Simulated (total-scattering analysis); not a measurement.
# The surroundings of an atom in liquid Al₂O₃

Liquid Al₂O₃ at 2500 K, in a periodic box of 70 atoms; ab initio molecular dynamics, DFT, PBE, plane waves, PAW, Langevin thermostat, no spin, fixed volume, run in the unnamed code. The density is 2.74 g/cm³, the mean pressure 1.7 GPa. All curves are averages over 1.1 ps. Such a short run of a small cell gives bond lengths well, but not slow rearrangements or the number of rare bonds. It starts from the last frame of a classical run.

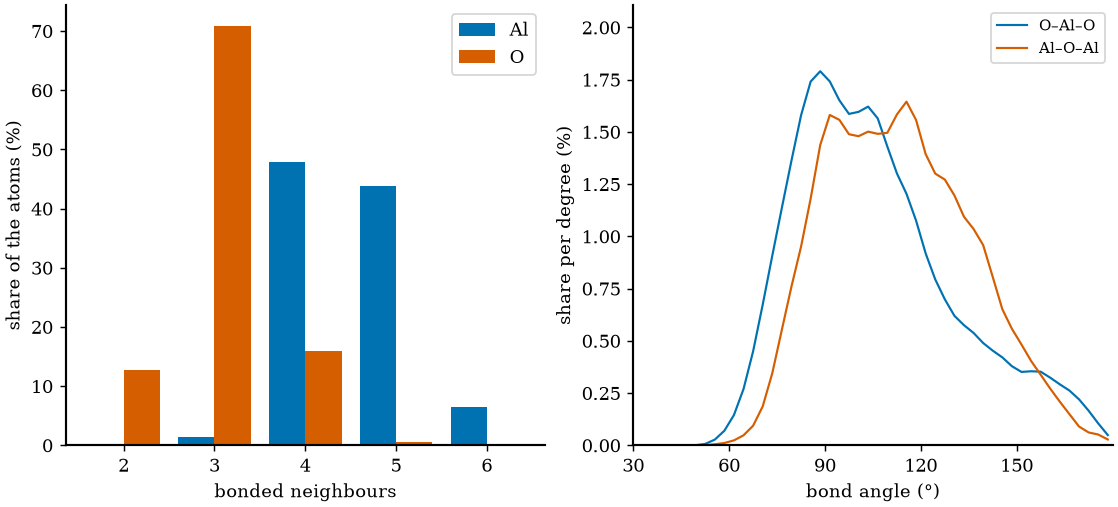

Two atoms count as bonded up to 2.64 Å for Al–O, the first minimum of their pair function; no other pairs are counted. 48 % of the Al atoms have four neighbours (4.57 on average). 71 % of the O atoms have three neighbours (3.04 on average). The O–Al–O angle is most common between 82° and 106°. The Al–O–Al angle spreads widely and is most common between 88° and 122°.

Values given without a source come from calculations.

Measured cost: 68 min on 4 threads of Intel Xeon Platinum 8259CL at 2.50GHz (Skylake/Cascade Lake), shared host (unnamed code, dynamics stopped short of 1108 steps, PBE, Al2O3, 70 atoms, k-mesh 1×1×1, cutoff 420 eV).
